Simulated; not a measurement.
**H3Si···NH3 (doublet): density, localisation and related maps**

Input

```
crystal:
  periodic: [false, false, false]
  atoms:
    - { symbol: Si, position_ang: [-0.108234, 0.235936, 0.137245] }
    - { symbol: H, position_ang: [-0.792146, 0.556283, 2.688517] }
    - { symbol: H, position_ang: [1.399461, 0.151366, 0.182384] }
    - { symbol: H, position_ang: [-0.51346, 0.955274, -1.128893] }
    - { symbol: H, position_ang: [-0.649986, -1.173806, 0.090107] }
    - { symbol: "N", position_ang: [-0.047726, -0.059642, 3.083078] }
    - { symbol: H, position_ang: [-0.149698, -0.994272, 2.664526] }
    - { symbol: H, position_ang: [0.863188, 0.328862, 2.804436] }
magnetization:
  spin_polarized: true
  initial_magnetization: 1
basis:
  gaussian: { orbitals: def2-SVP }
hamiltonian:
  xc: lda
relax:
  f_tol: 0.03
  max_steps: 50
output:
  orbitals: {}
```

Launched as:

```sh
dft run input.yaml --threads 1 --pin off --max-ram 2048MiB --backend cpu --events-out ev --progress --plain --runs-dir out
```

The fields are those of the run's last geometry, not of the input's.

Computed with UKS LDA/def2-SVP.

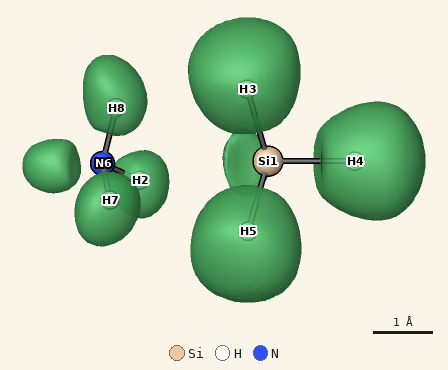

Figure 1. Isosurface of the ELF at 0.9 (green), seen at an oblique angle. Only the valence region is drawn (cores and ρ < 0.01 e/Å³ removed).

Describe the localisation domains.

The ELF exceeds this value in six regions around hydrogen nuclei, one lobe on N, pointing away from the bonds (non-bonding electrons) and one lobe on Si, pointing away from the bonds (non-bonding electrons).


Si1···N6 (2.96 Å): the ELF dips to about 0.15 between them. N–H (1.03 Å): the ELF climbs to about 1 towards the hydrogen, as it does in any bond to H (a covalent bond by its length).

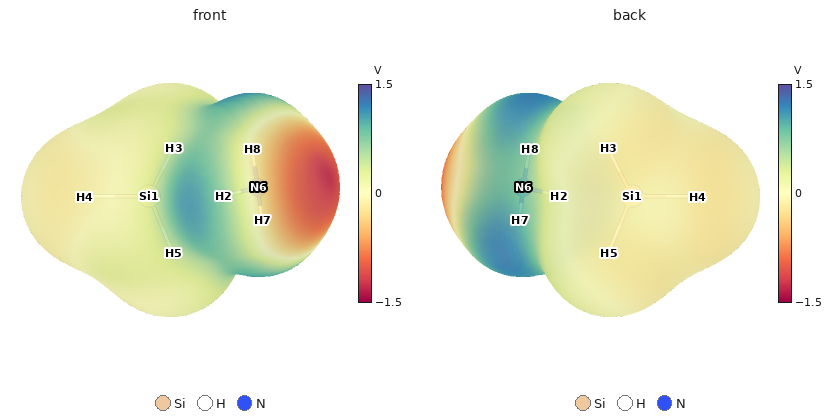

Figure 2. The molecular electrostatic potential painted on the density surface at 0.001 e/bohr³, seen from the front and from behind; red is negative and blue positive.

Describe the electrostatic potential map.

The most negative region (about −1.2 V, or −28 kcal/mol for a unit charge) lies over N6, the most positive (about +1.2 V, or +28 kcal/mol for a unit charge) over H7 and H8. N6 is a likely acceptor of a hydrogen bond.

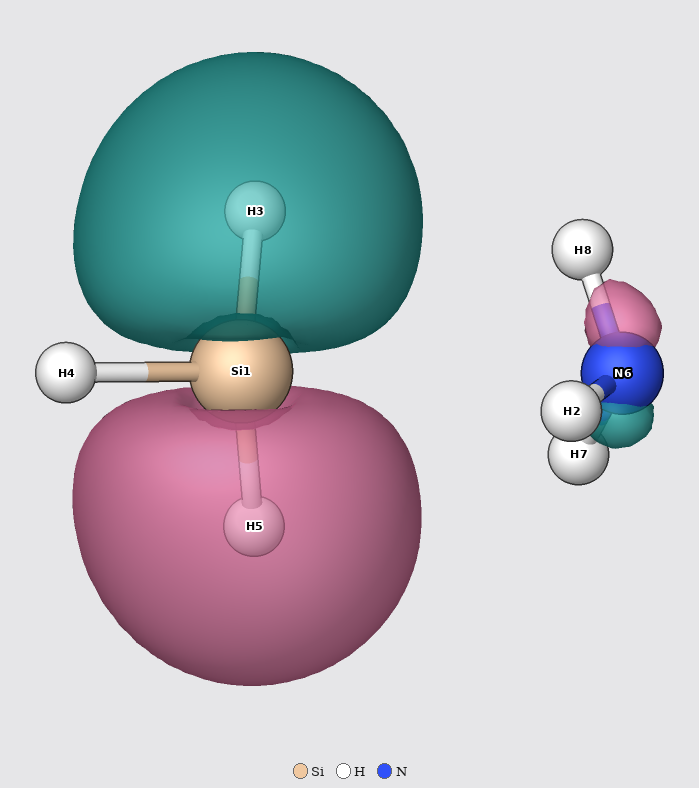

Figure 3. The HOMO−1 (β) at ±0.08 Å⁻³ᐟ² (teal and pink are the two phases), seen across its widest extent.

Where does this orbital lie, and at what energy?

It lies mainly on Si1 (about 45 %), H3 (about 25 %) and H5 (about 25 %). Its energy is −8.20 eV.

Timing: the LDA/def2-SVP relaxation behind this (8 atoms in its input) took 7.4 s on one thread of Arm Neoverse V2, with a peak memory of 0.11 GiB. The host was shared, so the time is rough. The program was a development build.
